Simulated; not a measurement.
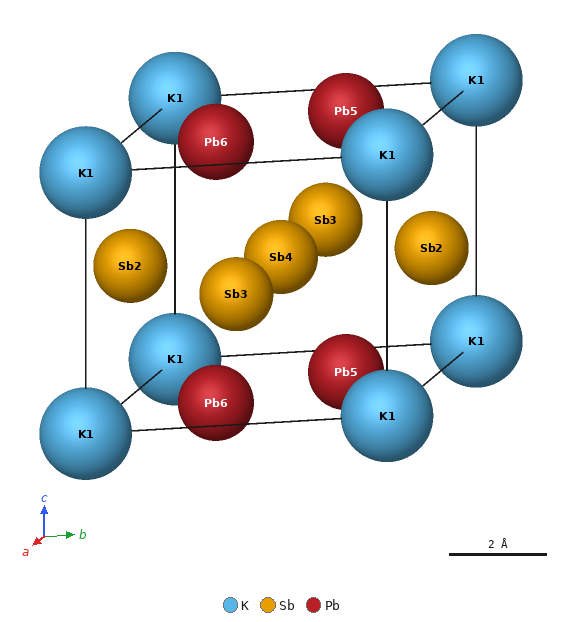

*The structure (spheres-only view of the cell of the calculation, seen slightly off an axis; atoms are numbered from 1 in the order of the input). An atom can appear more than once, as a periodic image.*

**Single-point calculation of KSb$_{3}$Pb$_{2}$**

The run: single-point calculation of KSb$_{3}$Pb$_{2}$ (P6/mmm, 6 atoms in the cell). Method and program: DFT, r2SCAN+rVV10, plane waves, PAW, no spin polarisation.

The structure was built on a prototype by a generator; it need not be a known phase. The geometry comes from this level: r2scan-rvv10. Figures and captions count atoms from 1; the log counts them from 0 in places.

## What the program printed
```
scf.n_extra_bands = 5 over 41 filled bands (N_el = 82.0): the run solves 46 bands
Engine: dft, aarch64-unknown-linux-gnu
Pseudopotentials: kind: paw
Pseudopotential: K, paw, valence charge 9, recommended cutoff 500 eV (meta_gga), K.paw
Pseudopotential: Sb, paw, valence charge 15, recommended cutoff 500 eV (meta_gga), Sb.paw
Pseudopotential: Pb, paw, valence charge 14, recommended cutoff 500 eV (meta_gga), Pb.paw
Functional definition: r2SCAN+rVV10
  parameter k0 = 0.174
  parameter k1 = 0.065
  parameter a1 = 4.9479
  exchange = r2scan_x(k0 = k0, k1 = k1, a1 = a1)
  correlation = r2scan_c + rvv10(11.95, 0.0093)
Crystal: 6 atoms, lattice volume = 198.618 Å³
Basis set: ecut = 500 eV, 5091 PW (Γ), exchange–correlation on 216×216×192 points (64 copies of the dense FFT grid, shifted against one another)
Bands: 46, of which v1, the nominal top of the filled ones, is band 41 counted from 1 (40 counted from 0)
Symmetry: 24 space group operations
Space group: P6/mmm (ITA 191), of the structure as read, at distance tolerance 5.8e-5 Å
k-points: 28 of 216
Non-local potential: K, projectors of the file, l = 0: 3, l = 1: 2, l = 2: 2
Non-local potential: Sb, projectors of the file, l = 0: 2, l = 1: 2, l = 2: 2, l = 3: 2
Non-local potential: Pb, projectors of the file, l = 0: 2, l = 1: 2, l = 2: 2, l = 3: 2
PAW form: soft (Blöchl's): semilocal exchange-correlation on the pseudo side does not see the compensation charge
rVV10 density: all electrons in the spheres
PAW frozen core: K, regenerated for the run's functional (the file was generated under x = pbe(κ = 0.804, μ = 0.2195149727645171), c = pbe(β = 0.06672455060314922))
PAW frozen core: Sb, regenerated for the run's functional (the file was generated under x = pbe(κ = 0.804, μ = 0.2195149727645171), c = pbe(β = 0.06672455060314922))
PAW frozen core: Pb, regenerated for the run's functional (the file was generated under x = pbe(κ = 0.804, μ = 0.2195149727645171), c = pbe(β = 0.06672455060314922))
PAW one-centre angular grid: K, 302 points (default); XC on 160 Gauss nodes
PAW one-centre angular grid: Sb, 590 points (default); XC on 160 Gauss nodes
PAW one-centre angular grid: Pb, 590 points (default); XC on 160 Gauss nodes
Initial density: superposition of atomic densities (neutral atoms: chi_scale 0, normalization atom), corrected by the library's trained network
Initial wavefunctions: pseudopotential atomic-orbital guess
Functional: x = r2scan, c = r2scan + rvv10(b = 11.95, C = 0.0093); τ floored in thin density (d = 2e-4 eV/Å³)
SCF iter   1: F=—  HF=-44868.778920 eV  |F-HF|=—  |Δ(HF+E_count)|=         —  Δρ=5.00e-3  dr2=6.13e-2  dr2_τ=2.07e-3  ethr=1.77e-3  ⟨swp⟩=7.1  Hψ=5089  notcnv=0
preconditioner: auto → LDOS  [insulator: Δε(μ)=0.099 eV  Ē_g=13.067 eV  σ=0.030 eV  W_gap=0.65  n_scr=46 (ndim 8)  ℏωp=18.6 eV  f_vac=0.039  D(μ)=2.18/eV (n_scr^D=8)  ε∞_Penn≈3.0  β→1.0]
SCF iter   2: F=—  HF=-44868.796092 eV  |F-HF|=—  |Δ(HF+E_count)|=   1.72e-2  Δρ=2.37e-3  dr2=9.13e-3  dr2_τ=6.07e-4  ethr=7.47e-5  ⟨swp⟩=3.0  Hψ=2951  notcnv=0  defer=8
SCF iter   3: F=—  HF=-44868.793357 eV  |F-HF|=—  |Δ(HF+E_count)|=   2.73e-3  Δρ=5.71e-4  dr2=6.58e-4  dr2_τ=2.32e-5  ethr=1.11e-5  ⟨swp⟩=2.8  Hψ=2619  notcnv=0  defer=8
SCF iter   4: F=—  HF=-44868.793301 eV  |F-HF|=—  |Δ(HF+E_count)|=   5.58e-5  Δρ=1.14e-4  dr2=2.87e-5  dr2_τ=2.34e-6  ethr=8.03e-7  ⟨swp⟩=2.0  Hψ=1981  notcnv=0  defer=8
SCF iter   5: F=—  HF=-44868.793277 eV  |F-HF|=—  |Δ(HF+E_count)|=   2.46e-5  Δρ=3.40e-5  dr2=2.49e-6  dr2_τ=3.78e-7  ethr=3.50e-8  ⟨swp⟩=2.0  Hψ=2429  notcnv=0  defer=8
SCF iter   6: F=-44868.793279 eV  HF=-44868.793279 eV  |F-HF|=1.13e-7  |Δ(HF+E_count)|=   1.77e-6  Δρ=6.19e-6  dr2=9.93e-8  dr2_τ=3.61e-9  ethr=1.22e-10  ⟨swp⟩=6.8  Hψ=6887  notcnv=0
SCF 1 converged in 6 iterations: F = -44868.793279 eV  dr2 = 9.93e-8
  greatest PAW one-centre occupation: 0.994 electrons in one spin orbital (limit 2), on the Sb atom at site 2 (counted from 0), in its partial waves of l = 2
```

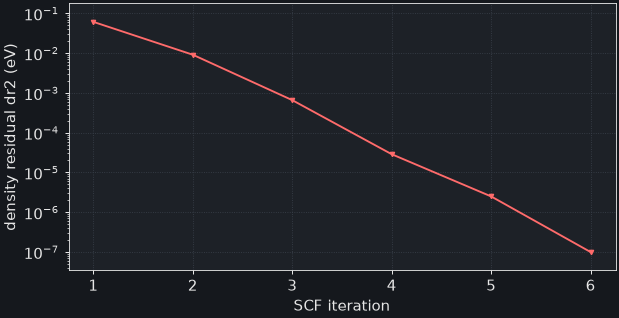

*Convergence of the self-consistent field: density residual dr2 against the SCF iteration.*

The residual falls at every step.

```
NSCF: frozen V_eff on 6 k-points
SCF converged after 6 iterations
Free energy (F): -44868.793279 eV
Harris-Foulkes:  -44868.793279 eV  (|F-HF|=1.13e-7)
Internal energy: -44868.786770 eV  (E = F + TS)
E sigma→0 (E₀):  -44868.790024 eV
Entropy (-TS):   -0.006509 eV (-1.085 meV/atom)
Fermi energy:    8.604774 eV
--- Per-component energies (eV) ---
  E_band       = -831.020870
  E_kinetic    = 1447.522121
  E_local      = -8326.042784  (includes V_loc(G=0)·N_el)
  E_nonlocal   = 1800.527625
  E_hartree    = 3601.828942
  E_xc         = -918.271778
  E_vxc        = -783.132565  (∫ρ·V_xc dr)
  E_paw        = -35458.304203  (= ΣΔE_a)
  E_vpaw       = -2227.600865  (= ΣTr[D̂ρ^β])
  E_aug_tail   = 0.000018  (compensation charges beyond the density's cutoff)
  E_vtau       = 54.046238  (kinetic-family band-sum trace: ∫τ·v_τ [+ j·A + Jᵃ·Aᵃ] dr)
  E_ewald      = -7019.299641
  E_core_change = 3.252931  (= ΣΔE_core)
  E_smearing   = -0.006509  (= −TS)
  E_closure    = 0.000000  (closes the sum)
  Σ components = -44868.793279   (vs F -44868.793279, Δ=0.00e0)
--- Forces (eV/Å), atoms counted from 1 ---
  atom   1  K     -0.00000000     0.00000000     0.00000000
  atom   2  Sb     0.00000000     0.00000000     0.00000000
  atom   3  Sb     0.00000000     0.00000000     0.00000000
  atom   4  Sb     0.00000000     0.00000000     0.00000000
  atom   5  Pb    -0.00000000     0.00000000     0.00000000
  atom   6  Pb     0.00000000    -0.00000000    -0.00000000
  max |Σ_I F_I| component: 1.85e-17 eV/Å
--- Stress (GPa, compression-positive) ---
       -0.000198      -0.000000       0.000000
        0.000000      -0.000198       0.000000
        0.000000       0.000000      -0.005595
  P = ⅓ Tr σ = -0.0020 GPa (-0.020 kbar)
--- Band table (eV; the first three rows and the last of 28) ---
  k-point 0: bands = ["-24.1763", "-21.3228", "-21.2889", "-21.2889", "-21.2659", "-21.2222", "-21.2222", "-21.1923", "-21.1909", "-21.1909", "-21.1761", "-21.1761", "-21.1613", "-21.1600", "-21.1600", "-21.1367", "-9.2900", "-9.2521", "-9.2521", "-9.2501", "-9.2501", "-9.2156", "-9.2019", "-9.2019", "-9.2008", "-9.2008", "-6.9246", "-6.9246", "-6.8703", "-3.8192", "0.0427", "0.2839", "0.2839", "0.5014", "3.7966", "4.6654", "5.1732", "5.1732", "7.8174", "7.8174", "8.0958", "8.0958", "8.5486", "10.1948", "10.7317", "10.7317"]
  k-point 1: bands = ["-24.1763", "-21.3228", "-21.2889", "-21.2889", "-21.2661", "-21.2222", "-21.2222", "-21.1922", "-21.1909", "-21.1909", "-21.1761", "-21.1761", "-21.1613", "-21.1600", "-21.1600", "-21.1367", "-9.2868", "-9.2533", "-9.2533", "-9.2500", "-9.2500", "-9.2127", "-9.2029", "-9.2029", "-9.2007", "-9.2007", "-6.9243", "-6.9243", "-6.8726", "-3.6965", "-0.1471", "0.1571", "0.3472", "0.3472", "4.0713", "4.7451", "5.2285", "5.2285", "6.5614", "6.5614", "9.4461", "9.6150", "9.6150", "10.1947", "10.1947", "10.3531"]
  k-point 2: bands = ["-24.1762", "-21.3228", "-21.2889", "-21.2889", "-21.2665", "-21.2221", "-21.2221", "-21.1919", "-21.1909", "-21.1909", "-21.1761", "-21.1761", "-21.1613", "-21.1601", "-21.1601", "-21.1367", "-9.2804", "-9.2556", "-9.2556", "-9.2500", "-9.2500", "-9.2067", "-9.2050", "-9.2050", "-9.2004", "-9.2004", "-6.9238", "-6.9238", "-6.8773", "-3.3637", "-1.1591", "0.4507", "0.4853", "0.4853", "3.1194", "5.3489", "5.3489", "5.6030", "5.6030", "6.6523", "9.5157", "9.5157", "10.7664", "11.2675", "11.2675", "11.2699"]
  k-point 27: bands = ["-24.1761", "-21.2714", "-21.2714", "-21.2643", "-21.2428", "-21.2428", "-21.2174", "-21.2077", "-21.2004", "-21.2004", "-21.1808", "-21.1743", "-21.1743", "-21.1704", "-21.1704", "-21.1679", "-9.2918", "-9.2685", "-9.2685", "-9.2633", "-9.2323", "-9.2323", "-9.2005", "-9.1966", "-9.1966", "-9.1502", "-6.9385", "-6.9385", "-6.8753", "-1.9425", "-1.9425", "-0.7258", "-0.7258", "0.2314", "4.7831", "5.8745", "5.8745", "6.6086", "7.2568", "7.2568", "9.4725", "9.4725", "10.4062", "10.4235", "10.4235", "10.8454"]
```

## File bands.tsv
```
# k_distance	band_0	band_1	band_2	band_3	band_4	band_5	band_6	band_7	band_8	band_9	band_10	band_11	band_12	band_13	band_14	band_15	band_16	band_17	band_18	band_19	band_20	band_21	band_22	band_23	band_24	band_25	band_26	band_27	band_28	band_29	band_30	band_31	band_32	band_33	band_34	band_35	band_36	band_37	band_38	band_39	band_40	band_41	band_42	band_43	band_44	band_45
# fermi_ev = 8.604774
# lock_threshold_ev = 1e-6
# [0, 0, 0] at k_distance = 0.000000
# [0.5, 0, 0] at k_distance = 0.566037
# [0.3333333333, 0.3333333333, 0] at k_distance = 0.892839
# [0, 0, 0.5] at k_distance = 1.755237
# [0.5, 0, 0.5] at k_distance = 2.321274
# [0.3333333333, 0.3333333333, 0.5] at k_distance = 2.648076
# levels_relative_to = fermi_ev
# free_energy_ev = -44868.793279
# largest_residual_norms_ev = 2.207e-4 1.001e-3 1.034e-3 1.008e-3 1.005e-3 1.096e-3 1.060e-3 1.026e-3 1.037e-3 1.013e-3 9.776e-4 1.069e-3 1.012e-3 9.360e-4 1.074e-3 9.971e-4 9.227e-4 8.510e-4 9.621e-4 9.277e-4 1.091e-3 1.202e-3 1.052e-3 9.703e-4 8.881e-4 1.010e-3 1.338e-3 1.364e-3 1.137e-3 1.879e-3 1.893e-3 1.138e-3 2.641e-3 2.437e-3 1.075e-3 1.326e-3 1.666e-3 2.079e-3 1.445e-3 1.190e-3 1.451e-3 1.688e-3 1.352e-3 1.955e-3 2.590e-3 2.557e-3
0.000000	-32.781070	-29.927603	-29.893688	-29.893688	-29.870681	-29.827019	-29.827019	-29.797071	-29.795712	-29.795712	-29.780866	-29.780866	-29.766047	-29.764817	-29.764817	-29.741478	-17.894769	-17.856902	-17.856902	-17.854839	-17.854839	-17.820418	-17.806624	-17.806624	-17.805580	-17.805580	-15.529361	-15.529361	-15.475052	-12.423937	-8.562043	-8.320887	-8.320887	-8.103409	-4.808202	-3.939400	-3.431609	-3.431609	-0.787379	-0.787379	-0.508959	-0.508959	-0.056141	1.590005	2.126961	2.126961
0.566037	-32.780991	-29.905455	-29.855551	-29.854995	-29.850920	-29.838525	-29.826961	-29.826594	-29.823606	-29.786794	-29.784673	-29.783279	-29.780791	-29.779070	-29.771268	-29.759750	-17.889150	-17.885710	-17.882914	-17.860033	-17.843944	-17.821379	-17.820667	-17.803554	-17.778277	-17.769958	-15.553503	-15.536776	-15.473555	-11.677134	-10.836330	-8.511613	-7.635044	-7.423042	-4.175421	-4.079956	-3.060570	-1.269496	-1.119507	-1.077675	-0.938934	-0.663470	-0.535203	0.045892	2.652720	2.922298
0.892839	-32.780989	-29.876266	-29.876266	-29.869031	-29.847263	-29.847263	-29.822342	-29.812477	-29.805256	-29.805256	-29.785607	-29.779210	-29.779210	-29.775124	-29.775124	-29.772688	-17.896848	-17.880141	-17.880141	-17.861986	-17.832149	-17.832149	-17.807129	-17.807129	-17.802053	-17.755072	-15.547013	-15.547013	-15.473382	-11.278031	-11.278031	-8.679824	-7.469446	-7.469446	-3.621935	-3.621935	-2.882216	-2.882216	-2.295754	-1.319905	-0.707534	0.879731	0.898102	0.898102	1.479629	1.479629
1.755237	-32.780963	-29.927519	-29.893653	-29.893653	-29.871520	-29.826785	-29.826785	-29.796605	-29.795705	-29.795705	-29.780921	-29.780921	-29.766064	-29.764842	-29.764842	-29.741476	-17.882038	-17.861428	-17.861428	-17.854818	-17.854818	-17.810870	-17.810870	-17.808455	-17.805013	-17.805013	-15.528246	-15.528246	-15.484372	-11.696082	-10.292808	-8.043464	-8.043464	-7.944458	-5.950136	-3.355327	-3.355327	-3.189673	-3.189673	-0.305560	0.641121	0.641121	1.348314	2.596217	3.526778	3.526778
2.321274	-32.780917	-29.905387	-29.856031	-29.854979	-29.850860	-29.838675	-29.826968	-29.826541	-29.823391	-29.786501	-29.784695	-29.783287	-29.780646	-29.779095	-29.771298	-29.759771	-17.886189	-17.885524	-17.873149	-17.865493	-17.849841	-17.824775	-17.811606	-17.807093	-17.775529	-17.769731	-15.548052	-15.535209	-15.480533	-10.972459	-10.064660	-9.643342	-8.997939	-8.241638	-4.221305	-3.495598	-2.420384	-0.954617	-0.905766	-0.692500	-0.616876	-0.530546	1.568041	1.662498	2.206992	2.235521
2.648076	-32.780913	-29.876192	-29.876192	-29.869040	-29.847576	-29.847576	-29.822136	-29.812433	-29.805203	-29.805203	-29.785608	-29.779044	-29.779044	-29.775157	-29.775157	-29.772706	-17.896556	-17.873281	-17.873281	-17.868032	-17.837107	-17.837107	-17.805272	-17.801380	-17.801380	-17.754969	-15.543258	-15.543258	-15.480112	-10.547269	-10.547269	-9.330592	-9.330592	-8.373422	-3.821719	-2.730256	-2.730256	-1.996223	-1.347935	-1.347935	0.867683	0.867683	1.801458	1.818755	1.818755	2.240666
```

This output came from the following input.

## The input
```yaml
crystal:
  lattice:
    - [6.4087637, 0.0, 0.0]
    - [-3.20438185, 5.5501521711, 0.0]
    - [0.0, 0.0, 5.5839328745]
  atoms:
    - { symbol: K, position: [0.0, 0.0, 0.0] }
    - { symbol: Sb, position: [0.5, 0.0, 0.5] }
    - { symbol: Sb, position: [0.0, 0.5, 0.5] }
    - { symbol: Sb, position: [0.5, 0.5, 0.5] }
    - { symbol: Pb, position: [0.3333333333, 0.6666666667, 0.0] }
    - { symbol: Pb, position: [0.6666666667, 0.3333333333, 0.0] }
kpoints:
  mp_grid: { grid: [6, 6, 6] }
  band_path:
    path:
      - [0.0, 0.0, 0.0]
      - [0.5, 0.0, 0.0]
      - [0.3333333333, 0.3333333333, 0.0]
      - [0.0, 0.0, 0.5]
      - [0.5, 0.0, 0.5]
      - [0.3333333333, 0.3333333333, 0.5]
    npoints: 1
hamiltonian:
  xc: r2scan
  dispersion: rvv10
scf:
  occupations: { method: fermi_dirac, width: 0.03 }
  n_extra_bands: 5
output:
  forces: true
  stress: true
  eigenvalues: true
```

Launched with:
```bash
dft run input.yaml --threads 2 --pin off --max-ram 2211MiB --backend cpu --events-out ev --progress --plain --runs-dir out
```

## Key numbers

- outcome: converged
- space group (tolerance 0.01 Å): P6/mmm (191)
- electrons treated: 82
- free energy: −44868.7933 eV
- Fermi energy: 8.605 eV
- band gap: none (metallic)
- pressure: 0.00 GPa
- largest force (length of the vector): under 0.001 eV/Å
- hardware: 2 threads of Arm Neoverse V2, 24 GiB of memory available, shared host
- wall time: 23 s (CPU time 46 s)
- peak memory: 1.2 GiB

## Notes

Spin–orbit coupling is left out, which matters for Pb.
